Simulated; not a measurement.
**C3H3F: a changed input and its effect**

System: C3H3F, SMILES FC1C=C1.
Method of run A: RKS PBE-D4/def2-TZVPP.

The geometry comes from this level: PBE0-D4/def2-TZVP. Text and figures count atoms from 1; the logs count them from 0 in places.

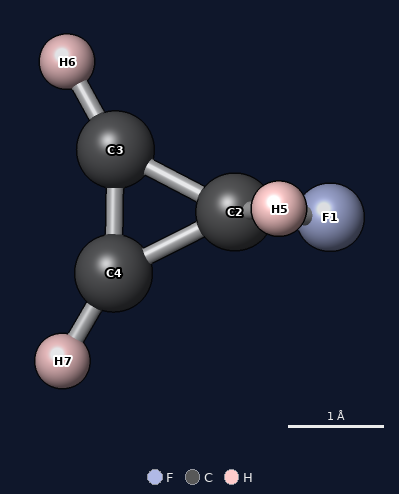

Figure 1. The structure as given in the input (ball-and-stick view, seen at a tilt; atoms are numbered from 1 in the order of the input). Bond lengths as drawn: C–C 1.30 to 1.46 Å, C–F 1.39 Å and C–H 1.08 to 1.09 Å.

### Input, run A
```yaml
crystal:
  periodic: [false, false, false]
  atoms:
    - {symbol: F, position_ang: [-1.545692, -0.961174, 0.015361]}
    - {symbol: C, position_ang: [-0.527332, -0.137163, -0.440644]}
    - {symbol: C, position_ang: [0.177068, 0.696635, 0.527535]}
    - {symbol: C, position_ang: [0.818933, -0.342664, 0.082914]}
    - {symbol: H, position_ang: [-0.758836, 0.156487, -1.461247]}
    - {symbol: H, position_ang: [0.139088, 1.555023, 1.177555]}
    - {symbol: H, position_ang: [1.696750, -0.967155, 0.098525]}
basis:
  gaussian: {orbitals: def2-TZVPP}
hamiltonian: {xc: pbe, dispersion: d4}
```

Command:
```bash
dft run in.yaml --threads 2 --pin off --events-out ev --progress --plain --max-ram 4352MiB
```

Hardware: 2 threads of Arm Neoverse V1, 23 GiB of memory available, shared host.

### Output (run A)
```
Functional definition: PBE
  parameter kappa = 0.804
  parameter beta = 0.06672455060314922
  exchange = pbe_x(kappa = kappa, mu = beta*pi^2/3)
  correlation = pbe_c(beta = beta)
873 factors; their error is unknown
mean field evaluation 1: about -5861.9764 eV, gradient 5.8e1 eV
mean field evaluation 2: about -5853.1596 eV, gradient 8.2e1 eV
mean field evaluation 4: about -5869.7403 eV, gradient 7.6e0 eV
mean field evaluation 8: about -5869.8184 eV, gradient 1.1e-1 eV
mean field evaluation 16: about -5869.7946 eV, gradient 3.3e-4 eV
mean field -5869.79464653 eV, -215.7109745703 hartree, gradient 5.5e-5 eV, S^2 0.000000; 0 other end points of the search recorded, 0 dependent functions left out
reference -5869.79467889 eV, -215.7109757594 hartree; 15, 15 occupied and 151, 151 virtual orbitals, 873 factors
Total energy: -5869.88959824 eV, -215.7144639812 hartree
```

For run B the input was changed thus:
```diff
-    - {symbol: F, position_ang: [-1.545692, -0.961174, 0.015361]}
-    - {symbol: C, position_ang: [-0.527332, -0.137163, -0.440644]}
-    - {symbol: C, position_ang: [0.177068, 0.696635, 0.527535]}
-    - {symbol: C, position_ang: [0.818933, -0.342664, 0.082914]}
-    - {symbol: H, position_ang: [-0.758836, 0.156487, -1.461247]}
-    - {symbol: H, position_ang: [0.139088, 1.555023, 1.177555]}
-    - {symbol: H, position_ang: [1.696750, -0.967155, 0.098525]}
+    - {symbol: F, position_ang: [-0.028342, 2.126863, 1.969450]}
+    - {symbol: C, position_ang: [-0.533523, -0.508310, -0.980206]}
+    - {symbol: C, position_ang: [-0.002981, 0.143499, 0.137751]}
+    - {symbol: C, position_ang: [0.555916, -1.011403, -0.419028]}
+    - {symbol: H, position_ang: [-1.298072, -0.544794, -1.741091]}
+    - {symbol: H, position_ang: [-0.020014, 1.420497, 1.317969]}
+    - {symbol: H, position_ang: [1.332895, -1.759736, -0.385844]}
```

Predict how the results change.

With the same method and basis, run B lies 32.5 kcal/mol higher.

### Output (run B)
```
Functional definition: PBE
  parameter kappa = 0.804
  parameter beta = 0.06672455060314922
  exchange = pbe_x(kappa = kappa, mu = beta*pi^2/3)
  correlation = pbe_c(beta = beta)
873 factors; their error is unknown
mean field evaluation 1: about -5861.2100 eV, gradient 5.9e1 eV
mean field evaluation 2: about -5853.7506 eV, gradient 8.9e1 eV
mean field evaluation 4: about -5868.3708 eV, gradient 5.0e0 eV
mean field evaluation 8: about -5868.3955 eV, gradient 5.7e-1 eV
mean field evaluation 16: about -5868.3960 eV, gradient 3.6e-5 eV
mean field -5868.39599780 eV, -215.6595751774 hartree, gradient 3.6e-5 eV, S^2 0.000000; 0 other end points of the search recorded, 0 dependent functions left out
reference -5868.39602745 eV, -215.6595762671 hartree; 15, 15 occupied and 151, 151 virtual orbitals, 873 factors
Total energy: -5868.47935276 eV, -215.6626384156 hartree
```

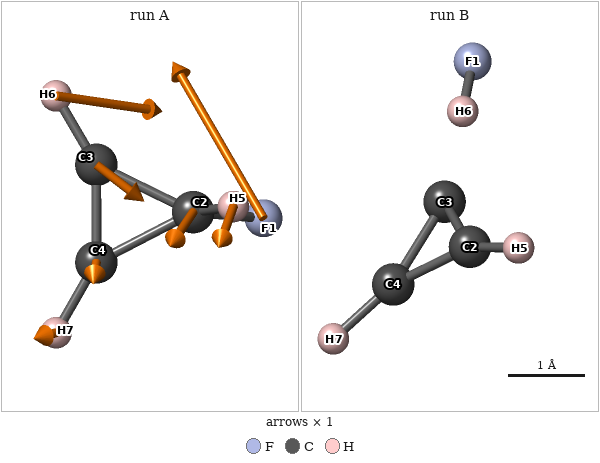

Figure 2. The two input geometries at one scale (ball-and-stick view, seen at a tilt). The orange arrows on the first give the shifts of the atoms after the best rigid fit, at true length. F1 moves most after the best rigid fit: 2.70 Å. By element the largest moves are F 2.70 Å, H 1.80 Å, C 1.04 Å. Among the contacts that change: F1–C2 1.387 → 3.987 Å, F1–H6 3.244 → 0.961 Å, C3–H6 1.077 → 1.739 Å, C2–C4 1.459 → 1.325 Å.

### The two runs side by side

```tsv
quantity	run A	run B
outcome	converged	converged
total energy (hartree)	−215.714464	−215.662638
basis functions	166	166
wall time (shared host)	1.4 s	1.2 s
```
